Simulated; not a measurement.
# F3H3OSi: what the fields show

```xyz
8

Si    0.3968   -0.1375    0.4142
O    -0.8023   -0.2007   -0.9152
F     1.2568   -1.3161   -0.2518
F     0.0790   -0.8113    1.8098
F     1.4968    1.0055    0.3784
H    -1.0921    0.7123   -0.3113
H    -0.7618    1.0339    0.7267
H    -0.5734   -0.2861   -1.8509
```

A transition-state structure; geometry: PBE0-D4/def2-TZVP.

Level of theory: RKS PBE0-D4/def2-TZVPP.

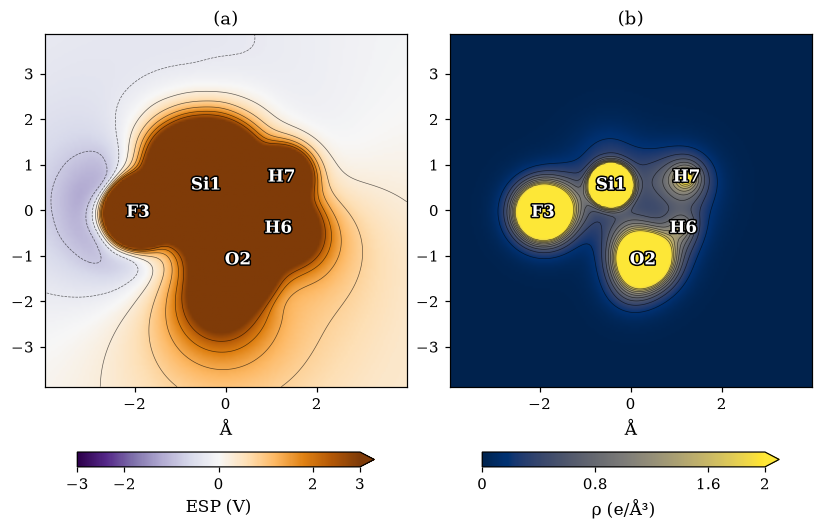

Figure 1. (a) electrostatic potential; (b) electron density on the plane of atoms O2, Si1 and H7.

Read the bonding off the picture.

Answer.
- The plane passes through Si, O, F and H nuclei.
- Si–F (1.60 Å): ρ is about 1.2 e/Å³ halfway.
- Si–O (1.79 Å): ρ is about 0.86 e/Å³ halfway.
- Si–H (1.68 Å): the density is about 0.57 e/Å³ at the midpoint.
- In this plane, outside the dense part of the molecule, the potential is most negative (−1.2 V) near F3.

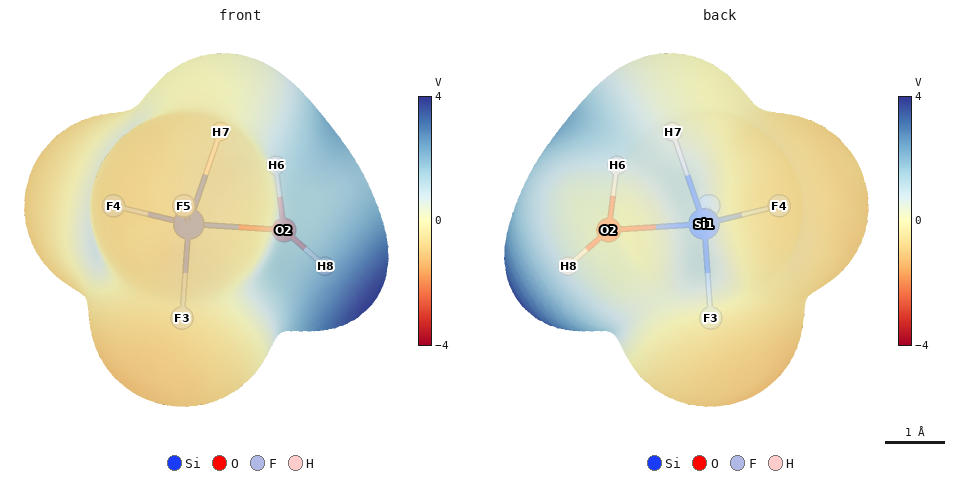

Figure 2. The molecular electrostatic potential painted on the density surface at 0.002 e/bohr³, seen from the front and from behind; the colour scale runs from red (negative) to blue (positive).

Which sites attract a positive test charge, and which a negative one?

Answer. A positive charge is drawn to the negative regions and a negative charge to the positive ones. The most negative region (about −1.1 V) lies over F3, the most positive (about +3.8 V) over H8.

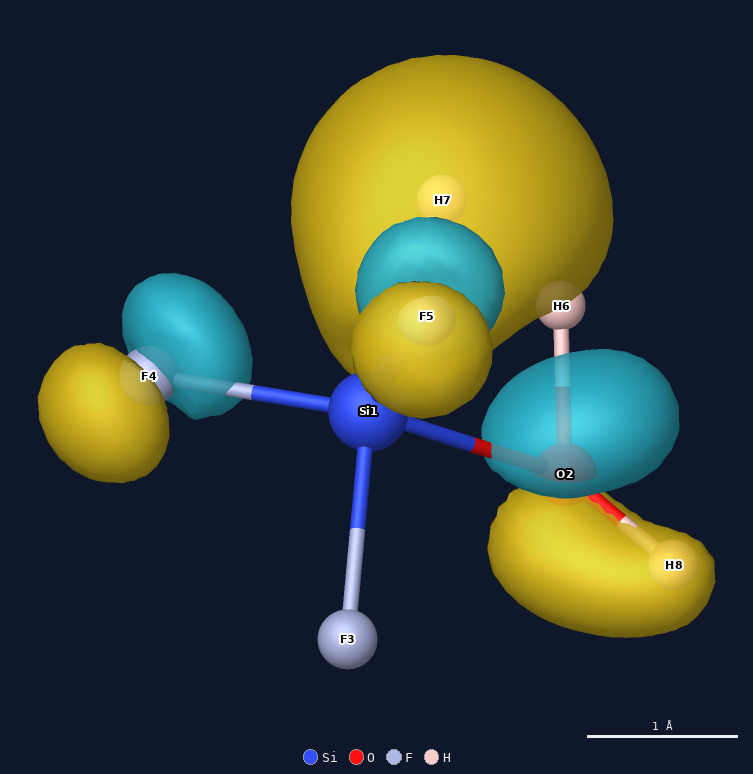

Figure 3. The HOMO at ±0.15 Å⁻³ᐟ² (yellow and cyan are the two phases), seen at an oblique angle.

Where does this orbital lie, and at what energy?

Answer. By Hirshfeld shares it lies mainly on H7 (about 35 %), O2 (about 20 %), Si1 (about 15 %), F4 (about 10 %), H6 (about 10 %) and F5 (about 10 %). Its energy is −9.25 eV.

The PBE0-D4/def2-TZVPP run behind this (8 atoms in its input) took 5.5 s of wall time on 4 threads of Intel Xeon at 2.5 GHz. Command: `dft run in.yaml --threads 4 --pin off --events-out ev --progress --plain --max-ram 9574MiB`. The host was shared with other jobs. The program was a development build.
